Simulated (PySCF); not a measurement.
## C$_{2}$H$_{7}$FOSi: geometry relaxation

- system: C$_{2}$H$_{7}$FOSi
- method: PBE0-D3(BJ)/def2-SVP geometry optimisation, gas phase (PySCF 2.14.0)

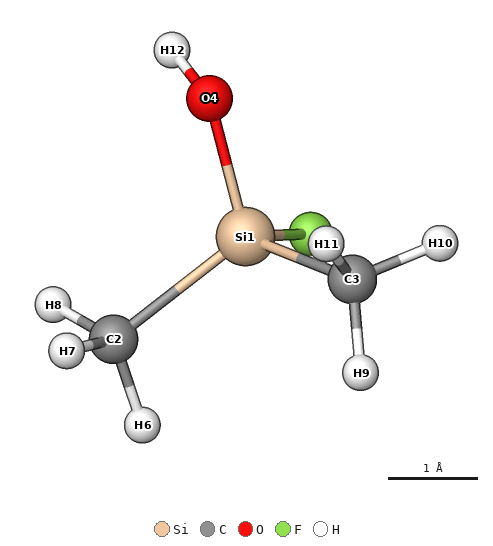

Fig. 1: The input geometry (ball-and-stick view, seen at a tilt; atoms are numbered from 1 in the order of the input). Bond lengths as drawn: C–H 1.07 to 1.10 Å, C–Si 1.84 to 1.91 Å, F–Si 1.65 Å, H–O 0.97 Å and O–Si 1.64 Å.

**The input**
```
{"job": {"xc": "PBE0", "basis": "def2-SVP", "d3": "d3bj", "grid": 2, "kind": "geom", "shake": 0.01}, "charge": 0, "multiplicity": 1}
Si     0.085392     0.412163    -0.159892
C     -1.600437    -0.475627    -0.083018
C      1.574864    -0.647345     0.051414
O      0.235654     1.657799     0.895958
F      0.105902     1.125744    -1.646372
H     -1.699703    -1.173540    -0.900441
H     -1.693859    -1.026347     0.846922
H     -2.413731     0.227992    -0.153160
H      1.447951    -1.633528    -0.331601
H      2.449390    -0.205422    -0.429124
H      1.835346    -0.754762     1.119263
H     -0.288279     2.465289     0.807051
```

The first line tells a small driver script what to run in PySCF; the rest is the geometry in Å.

Launch command:
```bash
OMP_NUM_THREADS=1 python <driver script> task.json out
```

**What the program printed**
```
step   0  E = -544.44316719  max force = 0.028975
step   1  E = -544.44595950  max force = 0.010749
step   2  E = -544.44690059  max force = 0.004371
step   3  E = -544.44711731  max force = 0.001346
step   4  E = -544.44719159  max force = 0.001655
step   5  E = -544.44725785  max force = 0.001412
step   6  E = -544.44732338  max force = 0.001167
step   7  E = -544.44743100  max force = 0.002106
step   8  E = -544.44755441  max force = 0.002693
step   9  E = -544.44764811  max force = 0.001709
step  10  E = -544.44768252  max force = 0.000550
step  11  E = -544.44769248  max force = 0.000303
optimisation converged
```

**Trajectory as extended XYZ (Å, eV, eV/Å), 12 frames, from step=0 to step=11**
```
12
Properties=species:S:1:pos:R:3:forces:R:3 step=0 energy=-14815.05319
Si    0.0854    0.4122   -0.1599   -0.9732   0.1037  -0.8901
C    -1.6004   -0.4756   -0.0830    1.4899   0.4883   0.2318
C     1.5749   -0.6473    0.0514    0.2592   0.6483   0.8702
O     0.2356    1.6578    0.8960   -0.0638   0.5645   0.6123
F     0.1059    1.1257   -1.6464    0.0458  -0.3276   0.1887
H    -1.6997   -1.1735   -0.9004   -0.0064  -0.5069  -0.5921
H    -1.6939   -1.0264    0.8469   -0.1068  -0.2831   0.4999
H    -2.4137    0.2280   -0.1532   -0.5797   0.5857  -0.0162
H     1.4480   -1.6335   -0.3316   -0.2190  -1.1669  -0.5741
H     2.4494   -0.2054   -0.4291    0.1730   0.2174  -0.2204
H     1.8354   -0.7548    1.1193   -0.1423   0.0809  -0.0427
H    -0.2883    2.4653    0.8071    0.1233  -0.4043  -0.0674
12
Properties=species:S:1:pos:R:3:forces:R:3 step=1 energy=-14815.12917
Si    0.2606    0.4183   -0.2107   -0.5527  -0.2291   0.5204
C    -1.5543    0.0121   -0.3124   -0.0789  -0.0472  -0.1018
C     1.2415   -1.0638    0.3047    0.4683   0.1223  -0.2181
O     0.5566    1.6060    0.9111    0.1741  -0.1434  -0.1121
F     0.7457    0.9292   -1.6756    0.0953   0.0802  -0.1355
H    -1.7387   -0.6786   -1.1520   -0.0122   0.0168   0.0163
H    -1.8532   -0.5093    0.6131    0.0114   0.0539  -0.0321
H    -2.2221    0.8782   -0.4414    0.0732   0.0306  -0.0129
H     0.8948   -2.0127   -0.1287   -0.0989   0.0688  -0.0855
H     2.2746   -0.8958   -0.0425    0.0571  -0.1416   0.0768
H     1.2751   -1.1751    1.3953   -0.0697   0.0578   0.1134
H     0.1565    2.4634    0.7576   -0.0669   0.1309  -0.0289
12
Properties=species:S:1:pos:R:3:forces:R:3 step=2 energy=-14815.15478
Si    0.2451    0.4024   -0.1910   -0.1512  -0.0938   0.1698
C    -1.5717    0.0107   -0.3159    0.0143  -0.0759  -0.0172
C     1.2701   -1.0611    0.3031    0.2248   0.0822  -0.0549
O     0.5571    1.6009    0.9118    0.0243   0.0121  -0.0176
F     0.7337    0.9216   -1.6566    0.0145   0.0472  -0.1091
H    -1.7593   -0.6770   -1.1564    0.0054   0.0110   0.0109
H    -1.8909   -0.4984    0.6077   -0.0366   0.0208  -0.0004
H    -2.2149    0.8929   -0.4556    0.0602   0.0364  -0.0087
H     0.9135   -1.9994   -0.1453   -0.0543   0.0048  -0.0189
H     2.3096   -0.9045   -0.0308   -0.0399  -0.0228   0.0359
H     1.2887   -1.1759    1.3970   -0.0579  -0.0143   0.0082
H     0.1561    2.4596    0.7505   -0.0037  -0.0077   0.0018
12
Properties=species:S:1:pos:R:3:forces:R:3 step=3 energy=-14815.16068
Si    0.2394    0.3934   -0.1812    0.0692   0.0006  -0.0192
C    -1.5746    0.0061   -0.3157    0.0027  -0.0644   0.0388
C     1.2861   -1.0582    0.3018    0.0235   0.0189   0.0081
O     0.5537    1.5975    0.9143   -0.0134   0.0241   0.0132
F     0.7214    0.9201   -1.6512   -0.0337   0.0057  -0.0175
H    -1.7638   -0.6800   -1.1562    0.0018   0.0055  -0.0021
H    -1.9174   -0.4891    0.6069   -0.0285   0.0195  -0.0064
H    -2.1919    0.9044   -0.4676    0.0168   0.0233  -0.0180
H     0.9233   -1.9889   -0.1596   -0.0029  -0.0056  -0.0002
H     2.3275   -0.9026   -0.0193   -0.0098   0.0159   0.0087
H     1.2859   -1.1842    1.3954   -0.0275  -0.0295  -0.0135
H     0.1474    2.4535    0.7509    0.0017  -0.0140   0.0080
12
Properties=species:S:1:pos:R:3:forces:R:3 step=4 energy=-14815.16270
Si    0.2398    0.3896   -0.1767    0.0851   0.0301  -0.0616
C    -1.5743    0.0032   -0.3150    0.0060  -0.0257   0.0439
C     1.2945   -1.0576    0.3011   -0.0494  -0.0054   0.0162
O     0.5500    1.5961    0.9175   -0.0108   0.0068   0.0107
F     0.7121    0.9208   -1.6500   -0.0337  -0.0121   0.0228
H    -1.7640   -0.6842   -1.1538    0.0000  -0.0009  -0.0054
H    -1.9354   -0.4784    0.6075   -0.0131   0.0139  -0.0032
H    -2.1745    0.9111   -0.4800   -0.0026   0.0063  -0.0203
H     0.9345   -1.9835   -0.1727    0.0195  -0.0018  -0.0059
H     2.3381   -0.8968   -0.0075    0.0069   0.0190   0.0062
H     1.2785   -1.1976    1.3929   -0.0078  -0.0197  -0.0104
H     0.1377    2.4493    0.7550    0.0000  -0.0103   0.0072
12
Properties=species:S:1:pos:R:3:forces:R:3 step=5 energy=-14815.16450
Si    0.2419    0.3866   -0.1732    0.0356   0.0331  -0.0518
C    -1.5728    0.0008   -0.3141    0.0056   0.0230   0.0225
C     1.3016   -1.0575    0.3003   -0.0726  -0.0235   0.0074
O     0.5453    1.5936    0.9229    0.0073  -0.0112   0.0026
F     0.7025    0.9227   -1.6487   -0.0129  -0.0172   0.0357
H    -1.7620   -0.6924   -1.1480   -0.0005  -0.0097  -0.0013
H    -1.9550   -0.4604    0.6098    0.0057   0.0046   0.0030
H    -2.1559    0.9165   -0.5007   -0.0155  -0.0120  -0.0163
H     0.9543   -1.9770   -0.1954    0.0311   0.0044  -0.0152
H     2.3492   -0.8844    0.0137    0.0156   0.0136   0.0108
H     1.2632   -1.2196    1.3882    0.0053  -0.0042  -0.0025
H     0.1247    2.4431    0.7637   -0.0047  -0.0009   0.0051
12
Properties=species:S:1:pos:R:3:forces:R:3 step=6 energy=-14815.16628
Si    0.2441    0.3851   -0.1708   -0.0297   0.0197  -0.0119
C    -1.5713   -0.0001   -0.3140    0.0014   0.0600  -0.0126
C     1.3060   -1.0573    0.2987   -0.0559  -0.0315  -0.0088
O     0.5409    1.5895    0.9301    0.0244  -0.0183  -0.0074
F     0.6963    0.9257   -1.6464    0.0127  -0.0111   0.0252
H    -1.7584   -0.7057   -1.1381    0.0010  -0.0180   0.0067
H    -1.9719   -0.4365    0.6136    0.0199  -0.0048   0.0099
H    -2.1414    0.9182   -0.5290   -0.0197  -0.0232  -0.0070
H     0.9831   -1.9683   -0.2284    0.0304   0.0087  -0.0196
H     2.3591   -0.8659    0.0456    0.0157   0.0075   0.0160
H     1.2389   -1.2485    1.3804    0.0075   0.0063   0.0057
H     0.1116    2.4357    0.7770   -0.0075   0.0049   0.0038
12
Properties=species:S:1:pos:R:3:forces:R:3 step=7 energy=-14815.16921
Si    0.2462    0.3849   -0.1678   -0.1083  -0.0093   0.0503
C    -1.5694    0.0001   -0.3163   -0.0085   0.0901  -0.0651
C     1.3099   -1.0570    0.2950   -0.0070  -0.0309  -0.0289
O     0.5351    1.5814    0.9436    0.0417  -0.0180  -0.0194
F     0.6931    0.9335   -1.6404    0.0441   0.0044  -0.0018
H    -1.7509   -0.7344   -1.1164    0.0048  -0.0250   0.0197
H    -1.9938   -0.3917    0.6201    0.0330  -0.0160   0.0175
H    -2.1254    0.9143   -0.5830   -0.0180  -0.0303   0.0099
H     1.0420   -1.9478   -0.2937    0.0191   0.0122  -0.0188
H     2.3711   -0.8302    0.1134    0.0083  -0.0002   0.0200
H     1.1871   -1.3039    1.3601    0.0012   0.0122   0.0139
H     0.0920    2.4226    0.8038   -0.0104   0.0109   0.0027
12
Properties=species:S:1:pos:R:3:forces:R:3 step=8 energy=-14815.17257
Si    0.2469    0.3871   -0.1648   -0.1385  -0.0352   0.0862
C    -1.5679    0.0019   -0.3229   -0.0197   0.0861  -0.0976
C     1.3107   -1.0564    0.2892    0.0473  -0.0160  -0.0289
O     0.5295    1.5714    0.9609    0.0421  -0.0072  -0.0250
F     0.6995    0.9470   -1.6301    0.0582   0.0194  -0.0257
H    -1.7400   -0.7739   -1.0855    0.0087  -0.0231   0.0267
H    -2.0107   -0.3367    0.6255    0.0340  -0.0218   0.0197
H    -2.1159    0.9010   -0.6512   -0.0099  -0.0251   0.0243
H     1.1233   -1.9129   -0.3760    0.0001   0.0107  -0.0129
H     2.3753   -0.7876    0.2103   -0.0032  -0.0058   0.0166
H     1.1149   -1.3765    1.3235   -0.0094   0.0072   0.0143
H     0.0715    2.4074    0.8395   -0.0100   0.0107   0.0023
12
Properties=species:S:1:pos:R:3:forces:R:3 step=9 energy=-14815.17512
Si    0.2459    0.3915   -0.1631   -0.0879  -0.0383   0.0613
C    -1.5670    0.0042   -0.3332   -0.0195   0.0455  -0.0729
C     1.3081   -1.0556    0.2843    0.0597   0.0044  -0.0027
O     0.5253    1.5643    0.9750    0.0203   0.0060  -0.0177
F     0.7163    0.9628   -1.6183    0.0400   0.0192  -0.0255
H    -1.7286   -0.8074   -1.0601    0.0095  -0.0106   0.0176
H    -2.0131   -0.2975    0.6264    0.0197  -0.0170   0.0109
H    -2.1185    0.8838   -0.7039   -0.0004  -0.0094   0.0234
H     1.1926   -1.8764   -0.4394   -0.0140   0.0049  -0.0076
H     2.3680   -0.7581    0.2981   -0.0087  -0.0060   0.0066
H     1.0505   -1.4367    1.2840   -0.0133  -0.0036   0.0044
H     0.0574    2.3971    0.8687   -0.0055   0.0050   0.0021
12
Properties=species:S:1:pos:R:3:forces:R:3 step=10 energy=-14815.17606
Si    0.2448    0.3947   -0.1624   -0.0163  -0.0166   0.0171
C    -1.5662    0.0053   -0.3412   -0.0063   0.0054  -0.0220
C     1.3048   -1.0553    0.2843    0.0283   0.0132   0.0134
O     0.5229    1.5641    0.9794   -0.0014   0.0093  -0.0055
F     0.7316    0.9713   -1.6111    0.0109   0.0046  -0.0089
H    -1.7211   -0.8173   -1.0569    0.0046   0.0010   0.0006
H    -2.0048   -0.2937    0.6233    0.0040  -0.0079  -0.0002
H    -2.1266    0.8765   -0.7162    0.0023   0.0021   0.0111
H     1.2105   -1.8626   -0.4574   -0.0114   0.0010  -0.0044
H     2.3621   -0.7521    0.3294   -0.0051  -0.0032   0.0008
H     1.0254   -1.4556    1.2708   -0.0087  -0.0079  -0.0038
H     0.0537    2.3967    0.8763   -0.0009  -0.0008   0.0018
12
Properties=species:S:1:pos:R:3:forces:R:3 step=11 energy=-14815.17633
Si    0.2448    0.3960   -0.1612    0.0156   0.0026  -0.0041
C    -1.5650    0.0051   -0.3458    0.0021  -0.0103   0.0045
C     1.3032   -1.0550    0.2869    0.0021   0.0095   0.0134
O     0.5200    1.5659    0.9808   -0.0084   0.0055   0.0002
F     0.7399    0.9741   -1.6072   -0.0028  -0.0047   0.0020
H    -1.7165   -0.8158   -1.0639    0.0005   0.0060  -0.0082
H    -1.9996   -0.3015    0.6183   -0.0024  -0.0034  -0.0050
H    -2.1294    0.8761   -0.7140    0.0008   0.0049   0.0028
H     1.2078   -1.8598   -0.4576   -0.0034  -0.0002  -0.0025
H     2.3608   -0.7542    0.3355   -0.0009  -0.0012   0.0002
H     1.0192   -1.4579    1.2711   -0.0037  -0.0064  -0.0046
H     0.0518    2.3988    0.8757    0.0003  -0.0023   0.0015
```

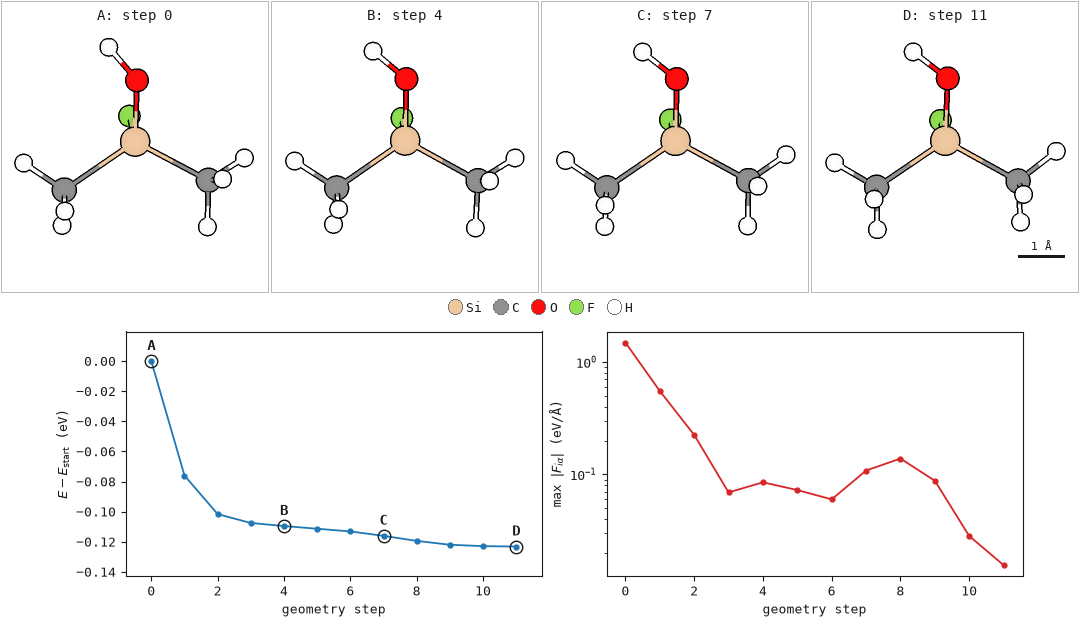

Fig. 2: Frames of the relaxation (ball-and-stick view, seen on its broad side) above the curves, on which the letters mark them (steps are counted from 0).

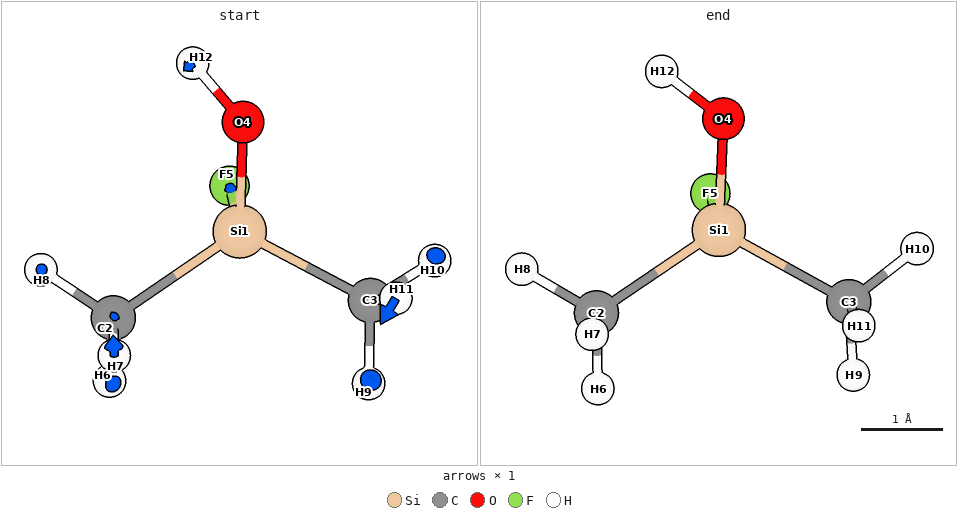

Fig. 3: Before (left) and after (right) the relaxation, at one scale (ball-and-stick view, seen on its broad side). The blue arrows give the displacements, at true length. Over 11 geometry steps the energy falls by 0.123 eV. The largest force component goes from 1.5 to 0.016 eV/Å. H11 moves most after the best rigid fit: 0.39 Å. Largest moves by element: H 0.39 Å, F 0.12 Å, C 0.10 Å, O 0.07 Å, Si 0.05 Å. Among the contacts that change: Si1–C2 1.907 → 1.861 Å, C3–H9 1.066 → 1.100 Å, C2–H6 1.079 → 1.101 Å, Si1–O4 1.640 → 1.658 Å. Among the angles that change: Si1–O4–H12 121.7° → 117.1°, O4–Si1–F5 104.5° → 108.0°, Si1–C3–H9 113.3° → 111.1°. (Atoms are counted from 1 in the order of the input.)

**Summary**

| quantity | value |
| --- | --- |
| outcome | converged |
| total energy | −544.447692 hartree |
| dipole moment | 1.73 D |
| point group | C1 |
| hardware | 1 CPU thread, shared host |
| wall time | 77 s |
| peak memory | 0.57 GiB |

Hardware: one thread of Arm Neoverse V1. The machine was shared with other jobs.
